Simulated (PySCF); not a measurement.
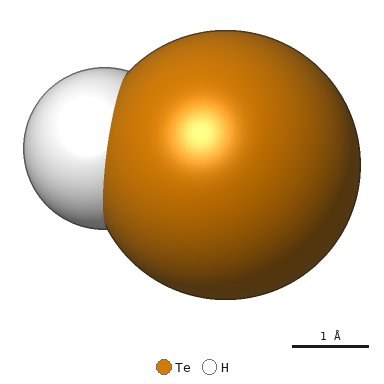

A diatomic species, drawn at its CAM-B3LYP/STO-3G (UKS) bond length. The species is neutral and a spin doublet. Singly occupied orbitals: π↑. Program: PySCF 2.14.0; non-relativistic.

Give the equilibrium distance, the harmonic wavenumber and the dissociation energy to ground-configuration atoms with CAM-B3LYP/STO-3G (UKS); r2SCAN/STO-3G (UKS); r2SCAN0/STO-3G (UKS); revPBE/STO-3G (UKS).

The species is HTe.

| level | r_e (Å) | ω_e (cm⁻¹) | D_e (eV) |
| --- | --- | --- | --- |
| CAM-B3LYP/STO-3G (UKS) | 1.640 | 2383 | 3.91 |
| r2SCAN/STO-3G (UKS) | 1.652 | 2332 | 3.90 |
| r2SCAN0/STO-3G (UKS) | 1.643 | 2397 | 3.79 |
| revPBE/STO-3G (UKS) | 1.669 | 2249 | 3.81 |
